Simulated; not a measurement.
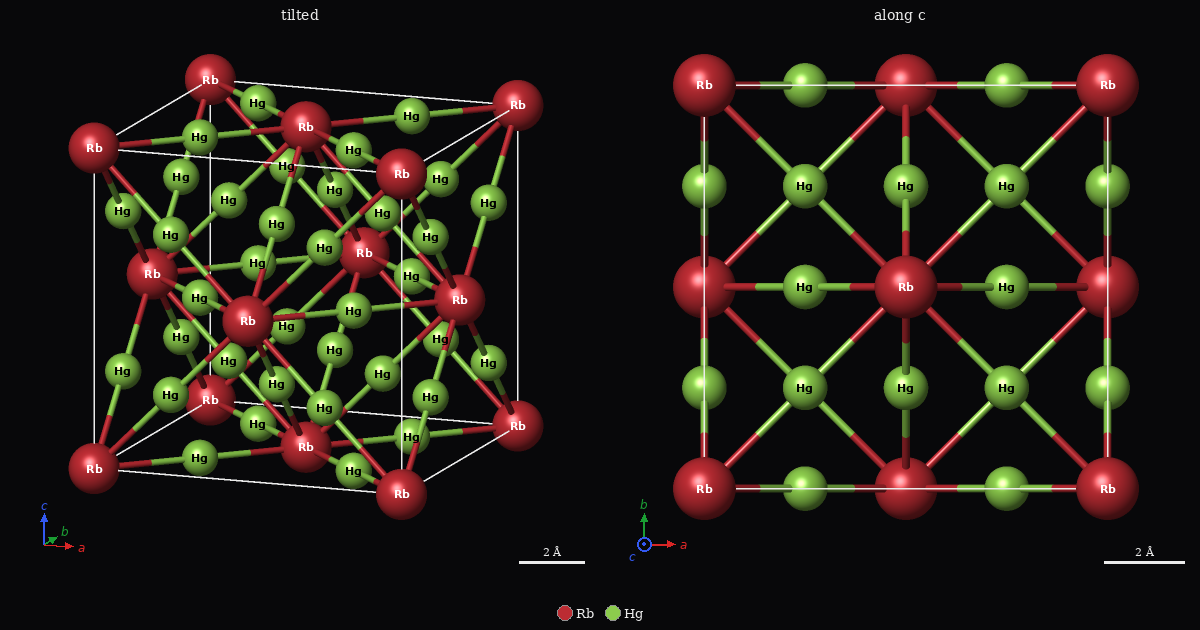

A ball-and-stick rendering, viewed slightly off an axis and along the c axis. The conventional unit cell is drawn as a box.

RbHg$_{6}$, space group Fm-3m (No. 225), a = 10.176 Å, b = 10.176 Å, c = 10.176 Å, α = 90.00°, β = 90.00°, γ = 90.00°. The cell started as a structure type filled with these elements by a generator (whether the compound takes this form wasn't checked). Earlier steps of the study may have refined or changed the cell and positions. It went into a calculation with the program.

This one geometry was computed with an electronic-structure code (DFT, plane waves, PAW) at three levels of theory: PBE, r2SCAN and PBEsol.

Which level gives the highest pressure at this volume, and what does that say about its equilibrium volume?

Answer. Highest: PBE (0.0 GPa), which points to the largest equilibrium volume. Lowest, with the smallest volume: PBEsol (-1.8 GPa). Levels within 0.5 GPa of each other can't be told apart.

How does the band gap change with the level of theory?

Answer. All levels give a metal.

Collect the results in a table.

Answer.
| level | cutoff (eV) | k-mesh of the run's cell | gap (eV) | pressure (GPa) |
| --- | --- | --- | --- | --- |
| PBE | 420 | 6×6×6 | metal | 0.0 |
| r2SCAN | 500 | 6×6×6 | metal | -1.0 |
| PBEsol | 420 | 6×6×6 | metal | -1.8 |

Gaps are taken on the k-mesh, the band path or extra points of each run.

Wall times with 7 atoms in the input: PBE single point, 55 s; PBEsol single point, 56 s; r2SCAN single point, 86 s. They ran on one thread of Intel Xeon 6975P-C (Granite Rapids). Launch command: `dft run input.yaml --threads 1 --pin off --max-ram 2048MiB --backend cpu --events-out ev --progress --plain --runs-dir out`. The times give a sense of scale, and aren't a controlled comparison. The hosts were shared, so the times are rough. The program was a development build.
